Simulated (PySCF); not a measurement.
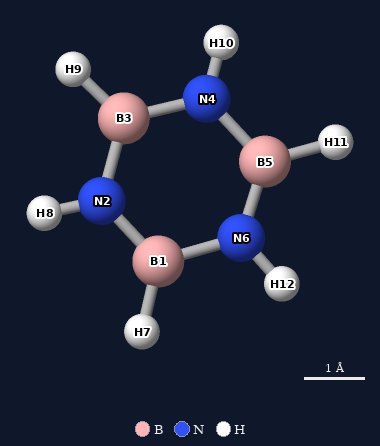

Fig. 1: The starting structure (ball-and-stick view, seen on its broad side; atoms are numbered from 1 in the order of the input). Bond lengths as drawn: B–H 1.19 to 1.24 Å, B–N 1.35 to 1.46 Å and H–N 0.99 to 1.03 Å.

## Geometry relaxation of B3N3H6 (charge +1) (part 1 of 3)

B3N3H6, charge +1, multiplicity 2, computed with HF/3-21G, UHF (PySCF 2.14.0).

The atoms were displaced at random from an optimised geometry. The geometry is that of the parent species in another charge or spin state. Figures and captions count atoms from 1; the log counts them from 0 in places.

The program's output:
```
[file] SyntaxWarning: invalid escape sequence '\W'
  S = {(paw_set(r)[0], bool(re.search(r"spin_orbit\W+true|paw_fr", str((r.get("files") or {}).get("input") or "")) or re.search("(?i)spin.orbit\W+(value\W+)?(true|yes)|value\W+spin-orbit", json.dumps(r.get("inputs"), default=str)))) for r in records}

#|     Arguments passed to driver run_optimizer():      |#
customengine              <pyscf.geomopt.geometric_solver.PySCFEngine object>
maxiter                   80
----------------------------------------------------------
Custom engine selected.
Bonds will be generated from interatomic distances less than 1.20 times sum of covalent radii
36 internal coordinates being used (instead of 36 Cartesians)
Internal coordinate system (atoms numbered from 1):
Distance 1-2
Distance 1-6
Distance 1-7
Distance 2-3
Distance 2-8
Distance 3-4
Distance 3-9
Distance 4-5
Distance 4-10
Distance 5-6
Distance 5-11
Distance 6-12
Angle 2-1-7
Angle 6-1-7
Angle 1-2-8
Angle 3-2-8
Angle 2-3-9
Angle 4-3-9
Angle 3-4-10
Angle 5-4-10
Angle 4-5-11
Angle 6-5-11
Angle 1-6-12
Angle 5-6-12
Out-of-Plane 1-2-6-7
Out-of-Plane 2-1-3-8
Out-of-Plane 3-2-4-9
Out-of-Plane 4-3-5-10
Out-of-Plane 5-4-6-11
Out-of-Plane 6-1-5-12
Dihedral 6-1-2-3
Dihedral 6-1-2-8
Dihedral 7-1-2-3
Dihedral 7-1-2-8
Dihedral 2-1-6-5
Dihedral 2-1-6-12
Dihedral 7-1-6-5
Dihedral 7-1-6-12
Dihedral 1-2-3-4
Dihedral 1-2-3-9
Dihedral 8-2-3-4
Dihedral 8-2-3-9
Dihedral 2-3-4-5
Dihedral 2-3-4-10
Dihedral 9-3-4-5
Dihedral 9-3-4-10
Dihedral 3-4-5-6
Dihedral 3-4-5-11
Dihedral 10-4-5-6
Dihedral 10-4-5-11
Dihedral 4-5-6-1
Dihedral 4-5-6-12
Dihedral 11-5-6-1
Dihedral 11-5-6-12
Translation-X 1-12
Translation-Y 1-12
Translation-Z 1-12
Rotation-A 1-12
Rotation-B 1-12
Rotation-C 1-12
<class 'geometric.internal.Distance'> : 12
<class 'geometric.internal.Angle'> : 12
<class 'geometric.internal.OutOfPlane'> : 6
<class 'geometric.internal.Dihedral'> : 24
<class 'geometric.internal.TranslationX'> : 1
<class 'geometric.internal.TranslationY'> : 1
<class 'geometric.internal.TranslationZ'> : 1
<class 'geometric.internal.RotationA'> : 1
<class 'geometric.internal.RotationB'> : 1
<class 'geometric.internal.RotationC'> : 1
> ===== Optimization Info: ====
> Job type: Energy minimization
> Maximum number of optimization cycles: 80
> Initial / maximum trust radius (Angstrom): 0.100 / 0.300
> Convergence Criteria:
> Will converge when all 5 criteria are reached:
>  |Delta-E| < 1.00e-06
>  RMS-Grad  < 3.00e-04
>  Max-Grad  < 4.50e-04
>  RMS-Disp  < 1.20e-03
>  Max-Disp  < 1.80e-03
> === End Optimization Info ===

Geometry optimization cycle 1
Cartesian coordinates (Angstrom)
 Atom        New coordinates             dX        dY        dZ
   B  -0.711882  -1.228846   0.265805    0.000000  0.000000  0.000000
   N   0.527910  -0.996059   0.866840    0.000000  0.000000  0.000000
   B   1.249833   0.244569   0.661844    0.000000  0.000000  0.000000
   N   0.704093   1.217604  -0.246845    0.000000  0.000000  0.000000
   B  -0.556919   0.947503  -0.903791    0.000000  0.000000  0.000000
   N  -1.217133  -0.202041  -0.639582    0.000000  0.000000  0.000000
   H  -1.373064  -2.234915   0.450001    0.000000  0.000000  0.000000
   H   0.898445  -1.629544   1.529390    0.000000  0.000000  0.000000
   H   2.291170   0.398468   1.214204    0.000000 -0.000000 -0.000000
   H   1.200595   2.057791  -0.385455    0.000000  0.000000  0.000000
   H  -1.001613   1.820656  -1.664252    0.000000  0.000000  0.000000
   H  -2.126004  -0.410478  -1.087389    0.000000  0.000000  0.000000

WARN: Mole.unit (angstrom) is changed to Bohr

WARN: HOMO -0.324772966853784 >= LUMO -0.324772966853784

converged SCF energy = -239.501684044561  <S^2> = 0.76814513  2S+1 = 2.0180636
--------------- SecondOrderUHF_Scanner gradients ---------------
         x                y                z
0 B     0.0487788295     0.0445029102     0.0072060634
1 N    -0.0375273020    -0.0601304540    -0.0003555208
2 B    -0.0422213862     0.0871454143    -0.0674892540
3 N    -0.0122501200    -0.0151058249     0.0000049495
4 B     0.0700220786    -0.0621009902     0.0771297247
5 N     0.0314604581     0.0343215966     0.0012465312
6 H    -0.0119586122    -0.0164796075     0.0016873568
7 H    -0.0072899264     0.0127517746    -0.0079911023
8 H     0.0071123699    -0.0067759719     0.0056326130
9 H    -0.0116458115    -0.0277103979     0.0083371257
10 H    -0.0130745765     0.0196149271    -0.0173976837
11 H    -0.0214060013    -0.0100333764    -0.0080108034
----------------------------------------------
cycle 1: E = -239.501684045  dE = -239.502  norm(grad) = 0.209532
Step    0 : Gradient = 6.049e-02/1.213e-01 (rms/max) Energy = -239.5016840446
Hessian Eigenvalues: 2.30004e-02 2.30006e-02 2.30054e-02 ... 4.97199e-01 5.02898e-01 5.38792e-01

Geometry optimization cycle 2
Cartesian coordinates (Angstrom)
 Atom        New coordinates             dX        dY        dZ
   B  -0.722672  -1.228166   0.261114   -0.010790  0.000680 -0.004691
   N   0.556575  -0.954313   0.881565    0.028665  0.041746  0.014725
   B   1.369245   0.188390   0.766206    0.119412 -0.056179  0.104362
   N   0.643386   1.113273  -0.223016   -0.060707 -0.104331  0.023829
   B  -0.673161   1.037295  -1.022504   -0.116242  0.089792 -0.118713
   N  -1.231479  -0.181219  -0.659197   -0.014346  0.020822 -0.019615
   H  -1.343514  -2.209725   0.448154    0.029550  0.025190 -0.001847
   H   0.907435  -1.638803   1.528737    0.008990 -0.009259 -0.000653
   H   2.401333   0.396734   1.284908    0.110163 -0.001734  0.070704
   H   1.150085   1.980437  -0.379206   -0.050510 -0.077354  0.006249
   H  -1.056931   1.886570  -1.741941   -0.055318  0.065914 -0.077689
   H  -2.114871  -0.405765  -1.084050    0.011133  0.004713  0.003339
converged SCF energy = -239.519077465041  <S^2> = 0.76614548  2S+1 = 2.0160808
--------------- SecondOrderUHF_Scanner gradients ---------------
         x                y                z
0 B     0.0030810380    -0.0148144230     0.0122351043
1 N    -0.0217633454     0.0077768653    -0.0252133201
2 B     0.0285896026     0.0311623385     0.0053557254
3 N    -0.0388436852    -0.0631108944     0.0109754666
4 B     0.0023557222     0.0246866672    -0.0147576796
5 N     0.0269618935     0.0153334210     0.0093060641
6 H    -0.0019286093    -0.0010444420    -0.0008193566
7 H     0.0028582173     0.0078753724     0.0001403873
8 H     0.0024309319    -0.0066420316     0.0038594335
9 H    -0.0022694970    -0.0052047454     0.0015568196
10 H    -0.0052156933     0.0014964611    -0.0031560667
11 H     0.0037434248     0.0024854110     0.0005174222
----------------------------------------------
cycle 2: E = -239.519077465  dE = -0.0173934  norm(grad) = 0.10533
Step    1 : Displace = 1.017e-01/1.889e-01 (rms/max) Trust = 1.000e-01 (=) Grad = 3.041e-02/7.492e-02 (rms/max) E (change) = -239.5190774650 (-1.739e-02) Quality = 0.454
Hessian Eigenvalues: 2.29990e-02 2.30006e-02 2.30023e-02 ... 4.98681e-01 5.17170e-01 5.32364e-01

Geometry optimization cycle 3
Cartesian coordinates (Angstrom)
 Atom        New coordinates             dX        dY        dZ
   B  -0.746025  -1.243779   0.257683   -0.023352 -0.015613 -0.003432
   N   0.557726  -0.988036   0.923595    0.001151 -0.033723  0.042030
   B   1.319387   0.153239   0.744926   -0.049858 -0.035151 -0.021280
   N   0.751681   1.285577  -0.249807    0.108294  0.172304 -0.026792
   B  -0.661290   0.997615  -0.978903    0.011870 -0.039680  0.043601
   N  -1.310513  -0.228666  -0.679445   -0.079034 -0.047447 -0.020248
   H  -1.331169  -2.211374   0.454690    0.012345 -0.001649  0.006536
   H   0.915794  -1.705885   1.550809    0.008360 -0.067081  0.022072
   H   2.334168   0.378570   1.261227   -0.067164 -0.018163 -0.023681
   H   1.261118   2.174140  -0.425227    0.111033  0.193704 -0.046021
   H  -1.026549   1.801642  -1.684206    0.030382 -0.084928  0.057735
   H  -2.178897  -0.428336  -1.114572   -0.064026 -0.022571 -0.030522
converged SCF energy = -239.526615304406  <S^2> = 0.76216902  2S+1 = 2.0121322
--------------- SecondOrderUHF_Scanner gradients ---------------
         x                y                z
0 B    -0.0034284586    -0.0166858391     0.0069220537
1 N     0.0215997555     0.0047132059     0.0120055322
2 B    -0.0123639571    -0.0188178237     0.0014278051
3 N     0.0139938261     0.0183219585    -0.0016256532
4 B    -0.0041520148     0.0202652546    -0.0141201422
5 N    -0.0486979574    -0.0115103153    -0.0237278113
6 H     0.0066777217     0.0138345913    -0.0035441628
7 H     0.0047434301    -0.0069197736     0.0063854685
8 H    -0.0065346416    -0.0036271984    -0.0013746985
9 H     0.0082166512     0.0167906909    -0.0041475416
10 H     0.0077553667    -0.0191108788     0.0158503007
11 H     0.0121902784     0.0027461276     0.0059488494
----------------------------------------------
cycle 3: E = -239.526615304  dE = -0.00753784  norm(grad) = 0.0857944
Step    2 : Displace = 1.088e-01/2.280e-01 (rms/max) Trust = 1.000e-01 (=) Grad = 2.477e-02/5.538e-02 (rms/max) E (change) = -239.5266153044 (-7.538e-03) Quality = 0.301
Hessian Eigenvalues: 2.29981e-02 2.30006e-02 2.30047e-02 ... 4.99455e-01 5.24224e-01 6.02381e-01

Geometry optimization cycle 4
Cartesian coordinates (Angstrom)
 Atom        New coordinates             dX        dY        dZ
   B  -0.751919  -1.255232   0.260277   -0.005894 -0.011453  0.002595
   N   0.535863  -0.969181   0.896622   -0.021863  0.018855 -0.026972
   B   1.332020   0.173892   0.742579    0.012633  0.020653 -0.002347
   N   0.729813   1.245993  -0.241958   -0.021868 -0.039584  0.007849
   B  -0.648638   0.997057  -0.971905    0.012653 -0.000558  0.006998
   N  -1.256902  -0.220339  -0.651213    0.053611  0.008326  0.028232
   H  -1.354430  -2.248699   0.459624   -0.023261 -0.037325  0.004933
   H   0.882317  -1.680848   1.520706   -0.033478  0.025037 -0.030103
   H   2.359146   0.410266   1.256682    0.024978  0.031696 -0.004545
   H   1.233057   2.117169  -0.410600   -0.028062 -0.056971  0.014627
   H  -1.033188   1.838737  -1.707916   -0.006639  0.037094 -0.023711
   H  -2.141708  -0.424106  -1.092128    0.037189  0.004231  0.022444
converged SCF energy = -239.53456397739  <S^2> = 0.7621168  2S+1 = 2.0120803
--------------- SecondOrderUHF_Scanner gradients ---------------
         x                y                z
0 B    -0.0025805831    -0.0080355682     0.0029368751
1 N    -0.0025147837     0.0015576385    -0.0026172852
2 B     0.0016626425     0.0020168414    -0.0006648874
3 N     0.0036471596     0.0046643916    -0.0004085612
4 B     0.0012296008    -0.0039131092     0.0033501544
5 N     0.0031042741     0.0019611994     0.0009750995
6 H    -0.0022232334    -0.0021332602    -0.0000156225
7 H    -0.0007984688    -0.0002976783    -0.0002892335
8 H     0.0003382345    -0.0005967241     0.0008778462
9 H     0.0011800227     0.0025370449    -0.0005871718
10 H    -0.0019613419     0.0038714977    -0.0036908978
11 H    -0.0010835233    -0.0016322734     0.0001336842
----------------------------------------------
cycle 4: E = -239.534563977  dE = -0.00794867  norm(grad) = 0.0153776
Step    3 : Displace = 4.357e-02/6.518e-02 (rms/max) Trust = 1.000e-01 (=) Grad = 4.439e-03/8.936e-03 (rms/max) E (change) = -239.5345639774 (-7.949e-03) Quality = 0.950
Hessian Eigenvalues: 2.29978e-02 2.30003e-02 2.30015e-02 ... 4.98976e-01 5.27453e-01 5.63293e-01

Geometry optimization cycle 5
Cartesian coordinates (Angstrom)
 Atom        New coordinates             dX        dY        dZ
   B  -0.714074  -1.191926   0.247311    0.037845  0.063306 -0.012966
   N   0.562600  -0.985941   0.922826    0.026736 -0.016760  0.026204
   B   1.342615   0.162418   0.758165    0.010595 -0.011474  0.015585
   N   0.690214   1.182696  -0.231207   -0.039599 -0.063297  0.010751
   B  -0.668879   1.002139  -0.989012   -0.020241  0.005082 -0.017107
   N  -1.277953  -0.205912  -0.673112   -0.021051  0.014427 -0.021900
   H  -1.314046  -2.187103   0.447129    0.040384  0.061596 -0.012495
   H   0.891006  -1.706164   1.543593    0.008689 -0.025316  0.022887
   H   2.373289   0.433608   1.250621    0.014142  0.023342 -0.006061
   H   1.194569   2.045873  -0.395527   -0.038488 -0.071296  0.015074
   H  -1.027688   1.860446  -1.714974    0.005501  0.021709 -0.007057
   H  -2.166221  -0.425425  -1.105043   -0.024513 -0.001319 -0.012914
converged SCF energy = -239.533216613386  <S^2> = 0.76275755  2S+1 = 2.0127171
--------------- SecondOrderUHF_Scanner gradients ---------------
         x                y                z
0 B     0.0126313635     0.0207190976    -0.0037820112
1 N    -0.0019580454    -0.0126899544     0.0052933774
2 B     0.0004127724     0.0062958225    -0.0030602919
3 N    -0.0050840623    -0.0092287160     0.0020305414
4 B     0.0016599919    -0.0036113958     0.0031657183
5 N    -0.0011685529    -0.0011003159     0.0000440927
6 H    -0.0008029181    -0.0010472021     0.0001123861
7 H     0.0016687493     0.0015891213     0.0003835951
8 H     0.0013296730    -0.0009203148     0.0013755699
9 H    -0.0023059888    -0.0038450277     0.0007634192
10 H    -0.0023167500     0.0029435143    -0.0032182026
11 H    -0.0040662325     0.0008953710    -0.0031081943
----------------------------------------------
cycle 5: E = -239.533216613  dE = 0.00134736  norm(grad) = 0.0327494
Step    4 : Displace = 5.086e-02/8.241e-02 (rms/max) Trust = 1.414e-01 (+) Grad = 9.454e-03/2.456e-02 (rms/max) E (change) = -239.5332166134 (+1.347e-03) Quality = -0.805
Hessian Eigenvalues: 2.29951e-02 2.29983e-02 2.30018e-02 ... 5.08453e-01 5.58760e-01 5.86114e-01

Geometry optimization cycle 6
Cartesian coordinates (Angstrom)
 Atom        New coordinates             dX        dY        dZ
   B  -0.735624  -1.225562   0.253275   -0.021549 -0.033636  0.005964
   N   0.547579  -0.975573   0.908093   -0.015021  0.010368 -0.014734
   B   1.334550   0.167678   0.750204   -0.008065  0.005261 -0.007961
   N   0.708962   1.213562  -0.236886    0.018748  0.030866 -0.005679
   B  -0.658100   0.999902  -0.980723    0.010779 -0.002237  0.008289
   N  -1.266933  -0.213378  -0.662048    0.011020 -0.007466  0.011064
   H  -1.331353  -2.219199   0.454424   -0.017307 -0.032095  0.007295
   H   0.884360  -1.691571   1.530951   -0.006646  0.014593 -0.012642
   H   2.363603   0.425770   1.248575   -0.009685 -0.007839 -0.002046
   H   1.214633   2.079663  -0.402404    0.020064  0.033789 -0.006878
   H  -1.024735   1.846253  -1.704877    0.002953 -0.014193  0.010097
   H  -2.151511  -0.422837  -1.097813    0.014710  0.002588  0.007230
converged SCF energy = -239.535192630901  <S^2> = 0.76237084  2S+1 = 2.0123328
--------------- SecondOrderUHF_Scanner gradients ---------------
         x                y                z
0 B     0.0030216753     0.0039793942    -0.0001691081
1 N    -0.0010354457    -0.0030317868     0.0004115229
2 B     0.0003618825     0.0023299345    -0.0008873146
3 N    -0.0010164548    -0.0025068466     0.0007168172
4 B     0.0001456822    -0.0001684479     0.0001961796
5 N    -0.0002702415    -0.0001719592     0.0000282884
6 H    -0.0004553986    -0.0004233512    -0.0000300127
7 H     0.0002920245     0.0006483761     0.0000229603
8 H     0.0002911829    -0.0004393745     0.0004517507
9 H    -0.0004832615    -0.0007372257     0.0001828957
10 H    -0.0003396406     0.0003617774    -0.0004742088
11 H    -0.0005120048     0.0001595096    -0.0004497707
----------------------------------------------
cycle 6: E = -239.535192631  dE = -0.00197602  norm(grad) = 0.00727631
Step    5 : Displace = 2.630e-02/4.039e-02 (rms/max) Trust = 2.543e-02 (-) Grad = 2.100e-03/4.999e-03 (rms/max) E (change) = -239.5351926309 (-1.976e-03) Quality = 0.999
Hessian Eigenvalues: 2.29950e-02 2.29983e-02 2.30019e-02 ... 5.08316e-01 5.62411e-01 5.75695e-01

Geometry optimization cycle 7
Cartesian coordinates (Angstrom)
 Atom        New coordinates             dX        dY        dZ
   B  -0.740778  -1.233318   0.254156   -0.005154 -0.007756  0.000881
   N   0.543491  -0.972961   0.907050   -0.004088  0.002612 -0.001042
   B   1.332272   0.167812   0.748893   -0.002277  0.000134 -0.001311
   N   0.714035   1.221625  -0.238276    0.005073  0.008063 -0.001390
   B  -0.655664   0.999105  -0.977927    0.002435 -0.000796  0.002796
   N  -1.264832  -0.215549  -0.659982    0.002101 -0.002171  0.002066
   H  -1.333481  -2.226779   0.455803   -0.002127 -0.007580  0.001379
   H   0.881786  -1.689864   1.529059   -0.002574  0.001707 -0.001892
   H   2.361382   0.425170   1.246207   -0.002222 -0.000600 -0.002368
   H   1.220759   2.087924  -0.405049    0.006126  0.008262 -0.002645
   H  -1.024784   1.843630  -1.701790   -0.000049 -0.002623  0.003087
   H  -2.148755  -0.422087  -1.097373    0.002756  0.000750  0.000440
converged SCF energy = -239.535274656158  <S^2> = 0.76226349  2S+1 = 2.0122261
--------------- SecondOrderUHF_Scanner gradients ---------------
         x                y                z
0 B     0.0003422626    -0.0000931889     0.0002422871
1 N    -0.0001842789    -0.0001821667    -0.0001334417
2 B    -0.0001900992     0.0003520377    -0.0003319115
3 N     0.0003411346    -0.0001520249     0.0002694972
4 B    -0.0001727899    -0.0002408524     0.0000575209
5 N    -0.0000625582     0.0001054253    -0.0000217654
6 H    -0.0000557086     0.0001055541    -0.0000424763
7 H     0.0000457074     0.0000070183     0.0000366787
8 H    -0.0000333711    -0.0001178300     0.0000909986
9 H    -0.0000050456     0.0001075235    -0.0000121486
10 H    -0.0000051405     0.0001456207    -0.0001498969
11 H    -0.0000201126    -0.0000371167    -0.0000053422
----------------------------------------------
cycle 7: E = -239.535274656  dE = -8.20253e-05  norm(grad) = 0.000979062
Step    6 : Displace = 6.225e-03/1.062e-02 (rms/max) Trust = 3.596e-02 (+) Grad = 2.826e-04/5.198e-04 (rms/max) E (change) = -239.5352746562 (-8.203e-05) Quality = 1.010
Hessian Eigenvalues: 2.29097e-02 2.29986e-02 2.30019e-02 ... 5.13802e-01 5.63003e-01 5.88877e-01

Geometry optimization cycle 8
Cartesian coordinates (Angstrom)
 Atom        New coordinates             dX        dY        dZ
   B  -0.741155  -1.233211   0.253859   -0.000378  0.000107 -0.000297
   N   0.543015  -0.972239   0.907525   -0.000476  0.000722  0.000474
   B   1.332771   0.167768   0.749457    0.000499 -0.000044  0.000564
   N   0.713985   1.221309  -0.238307   -0.000050 -0.000316 -0.000030
   B  -0.655689   0.999106  -0.977542   -0.000025  0.000001  0.000385
   N  -1.265050  -0.215685  -0.660392   -0.000218 -0.000136 -0.000410
   H  -1.332774  -2.227468   0.455431    0.000706 -0.000690 -0.000372
   H   0.880741  -1.689538   1.529353   -0.001045  0.000327  0.000295
   H   2.362306   0.425867   1.245537    0.000924  0.000698 -0.000670
   H   1.221108   2.087176  -0.405619    0.000349 -0.000748 -0.000570
   H  -1.024982   1.843578  -1.700470   -0.000198 -0.000052  0.001320
   H  -2.148845  -0.421954  -1.098062   -0.000090  0.000132 -0.000689
converged SCF energy = -239.53527593023  <S^2> = 0.76226272  2S+1 = 2.0122254
```

Run time: the PySCF run behind this (12 atoms in its input) needed 70 s of wall time on one thread of Arm Neoverse N1. The host was shared with other jobs, which can slow a run.
